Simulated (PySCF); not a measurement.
# What a change does: excited-state calculation on C$_{3}$H$_{8}$GeS

System: C$_{3}$H$_{8}$GeS.
Method of run 1: TDDFT LDA/def2-SVPD, vertical, gas phase, core orbitals frozen in the response (PySCF 2.14.0).

The geometry comes from this level: PBE0-D3(BJ)/def2-SVP. Text and figures count atoms from 1; the logs count them from 0 in places.

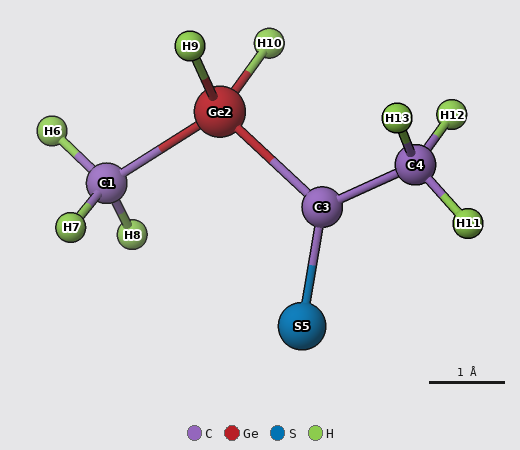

The input geometry (ball-and-stick view, seen at a tilt; atoms are numbered from 1 in the order of the input). Sticks mark near contacts. Bond lengths as drawn: C–C 1.49 Å, C–Ge 1.94 to 1.98 Å, C–H 1.10 Å, C–S 1.63 Å and Ge–H 1.55 Å.

### Input file, run 1
```
{"job": {"kind": "uv", "xc": "LDA", "basis": "def2-SVPD", "ip": true}, "charge": 0, "multiplicity": 1}
C     -2.226431    -0.320690     0.526961
Ge    -0.708401     0.385573    -0.454226
C      0.979218    -0.302902     0.318935
C      2.255242     0.130206    -0.324496
S      0.927097    -1.295052     1.605638
H     -3.169920    -0.007791     0.057134
H     -2.202094     0.042080     1.563882
H     -2.174360    -1.417917     0.547135
H     -0.650712     1.929354    -0.396996
H     -0.743425    -0.026778    -1.943883
H      3.131796    -0.318182     0.164186
H      2.250493    -0.139021    -1.395329
H      2.338113     1.230891    -0.289622
```

The first line tells a small driver script what to run in PySCF; the rest is the geometry in Å.

Command:
```bash
OMP_NUM_THREADS=1 python <driver script> task.json out
```

Hardware: 1 CPU thread, shared host.

### Output (run 1)
```
coarse grid: 49048 points
cycle   1  E = -2588.0993900215  dE = -4.130e-01  |g| = 7.575e-01  |ddm| = 4.632e+00
cycle   2  E = -2587.9357517732  dE =  1.636e-01  |g| = 1.126e+00  |ddm| = 2.099e+00
cycle   3  E = -2588.1955469785  dE = -2.598e-01  |g| = 1.337e-01  |ddm| = 1.423e+00
cycle   4  E = -2588.1986207120  dE = -3.074e-03  |g| = 9.664e-02  |ddm| = 2.536e-01
cycle   5  E = -2588.2011850786  dE = -2.564e-03  |g| = 3.152e-02  |ddm| = 1.344e-01
cycle   6  E = -2588.2014363861  dE = -2.513e-04  |g| = 7.131e-03  |ddm| = 3.557e-02
cycle   7  E = -2588.2014506614  dE = -1.428e-05  |g| = 1.184e-03  |ddm| = 1.337e-02
cycle   8  E = -2588.2014510897  dE = -4.283e-07  |g| = 2.457e-04  |ddm| = 3.039e-03
final grid: 101384 points
cycle   9  E = -2588.2014575189  dE = -5.644e-08  |g| = 2.978e-04  |ddm| = 6.328e-03
cycle  10  E = -2588.2014574957  dE =  2.321e-08  |g| = 4.270e-04  |ddm| = 1.393e-03
cycle  11  E = -2588.2014575378  dE = -4.203e-08  |g| = 1.250e-04  |ddm| = 7.923e-04
cycle  12  E = -2588.2014575421  dE = -4.345e-09  |g| = 3.104e-05  |ddm| = 1.646e-04
cycle  13  E = -2588.2014575424  dE = -3.042e-10  |g| = 5.859e-06  |ddm| = 4.095e-05
converged SCF energy = -2588.2014575424

Static polarisability (au): isotropic 97.170, principal 72.327 104.872 114.309

Singlet excitations
state   eV       nm        f      main configurations
  1   2.0848    594.7   0.00005   H->L 1.00
  2   4.5178    274.4   0.00060   H-2->L 0.98
  3   4.7645    260.2   0.01341   H->L+1 0.43, H-4->L 0.27, H-1->L 0.22
  4   4.8040    258.1   0.04618   H->L+1 0.56, H-4->L 0.18, H-1->L 0.14
  5   4.9385    251.1   0.00090   H-3->L 0.96
  6   5.0807    244.0   0.03861   H->L+2 0.72, H-4->L 0.19
  7   5.5176    224.7   0.08931   H->L+3 0.85, H-4->L 0.09
  8   5.7302    216.4   0.15274   H-1->L 0.35, H->L+4 0.34, H-4->L 0.18
  9   6.0598    204.6   0.18843   H->L+4 0.64, H-1->L 0.18
 10   6.2663    197.9   0.00091   H->L+6 0.85, H->L+5 0.10

Triplet excitations (Tamm-Dancoff, eV): 1.6566 3.5509 4.3981 4.5596
Vertical ionisation energy (delta-SCF) = 8.3236 eV
Vertical electron affinity (delta-SCF) = 0.5986 eV
```

The input of run 2 differs as follows (lines with − go, lines with + come):
```diff
-"xc": "LDA"
+"xc": "HF"
```

What does this change do to the results?

The total energies belong to different methods, so their difference says nothing on which is more stable or more accurate. The HOMO goes from −5.22 to −8.93 eV. The LUMO goes from −3.38 to 1.28 eV. The dipole moment goes from 1.82 to 2.25 D. The lowest excitation goes from 2.08 to 2.55 eV. The strongest computed line goes from 6.06 to 5.76 eV (the strongest in each run, whichever transition that is). The method changes from LDA to HF. Exact exchange removes part of the self-interaction error of semilocal functionals, which pushes filled and empty levels apart. The SCF takes 11 iterations against 13.

### Output (run 2)
```
final grid: 101384 points
cycle   1  E = -2590.5615373120  dE = -1.359e-01  |g| = 5.325e-01  |ddm| = 4.126e+00
cycle   2  E = -2590.6237211995  dE = -6.218e-02  |g| = 4.115e-01  |ddm| = 1.361e+00
cycle   3  E = -2590.6679993898  dE = -4.428e-02  |g| = 6.539e-02  |ddm| = 6.936e-01
cycle   4  E = -2590.6704200218  dE = -2.421e-03  |g| = 1.803e-02  |ddm| = 2.600e-01
cycle   5  E = -2590.6705370144  dE = -1.170e-04  |g| = 5.872e-03  |ddm| = 5.448e-02
cycle   6  E = -2590.6705624813  dE = -2.547e-05  |g| = 2.584e-03  |ddm| = 2.810e-02
cycle   7  E = -2590.6705677059  dE = -5.225e-06  |g| = 1.059e-03  |ddm| = 1.125e-02
cycle   8  E = -2590.6705688239  dE = -1.118e-06  |g| = 4.391e-04  |ddm| = 4.365e-03
cycle   9  E = -2590.6705690443  dE = -2.204e-07  |g| = 1.280e-04  |ddm| = 2.009e-03
cycle  10  E = -2590.6705690644  dE = -2.005e-08  |g| = 2.693e-05  |ddm| = 7.503e-04
cycle  11  E = -2590.6705690650  dE = -6.626e-10  |g| = 7.431e-06  |ddm| = 1.371e-04
converged SCF energy = -2590.6705690650

Static polarisability (au): isotropic 85.784, principal 66.779 88.888 101.685

Singlet excitations
state   eV       nm        f      main configurations
  1   2.5540    485.5   0.00006   H->L 0.93
  2   5.7608    215.2   0.27899   H-1->L 0.90
  3   5.9765    207.5   0.00001   H-3->L 0.80
  4   6.7271    184.3   0.07946   H->L+1 0.53, H->L+4 0.30
  5   6.9373    178.7   0.01963   H->L+2 0.43, H->L+3 0.28
  6   7.6138    162.8   0.00022   H->L+6 0.47, H-5->L 0.23, H-2->L 0.12
  7   7.7695    159.6   0.00068   H->L+6 0.42, H-5->L 0.24, H-2->L 0.17
  8   7.8713    157.5   0.08190   H->L+3 0.46, H->L+5 0.29, H->L+2 0.14
  9   8.1541    152.1   0.07887   H->L+1 0.29, H->L+4 0.25
 10   8.3739    148.1   0.15748   H->L+5 0.38, H->L+2 0.24, H->L+7 0.10

Triplet excitations (Tamm-Dancoff, eV): 1.9763 2.6495 5.1596 6.2770
Vertical ionisation energy (delta-SCF) = 7.2406 eV
```

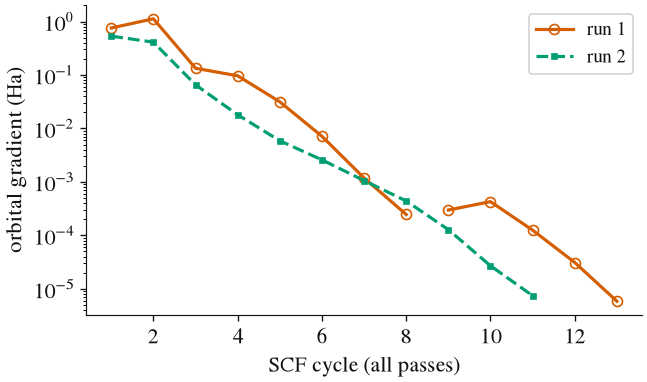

Convergence of the two runs: orbital gradient against the SCF cycle. A break in a curve parts two SCF passes (coarse and final grid). Run 1 takes 13 cycles in all, and run 2 takes 11.

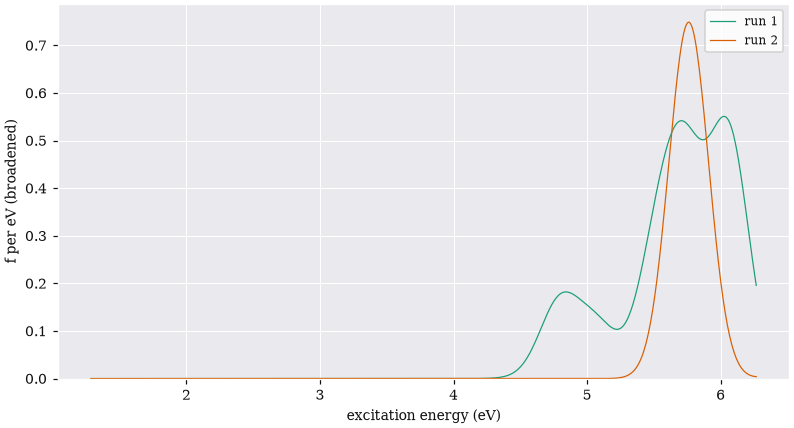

Absorption of the two runs from their computed states, each broadened by a Gaussian of 0.35 eV full width; the range ends where the shorter list of states ends.

### The two runs side by side

```tsv
quantity	run 1	run 2
outcome	converged	converged
total energy (hartree)	−2588.201458	−2590.670569
HOMO (eV)	−5.22	−8.93
LUMO (eV)	−3.38	1.28
dipole moment (D)	1.82	2.25
lowest excitation (eV)	2.08	2.55
SCF iterations	13	11
strongest computed line (eV)	6.06	5.76
basis functions	189	189
wall time (shared host)	69 s	22 s
```

For both runs: Spin–orbit coupling is left out, which matters for the heavy atoms.

Hardware for the timed runs behind this: one thread of Arm Neoverse V1. The machines were shared with other jobs.
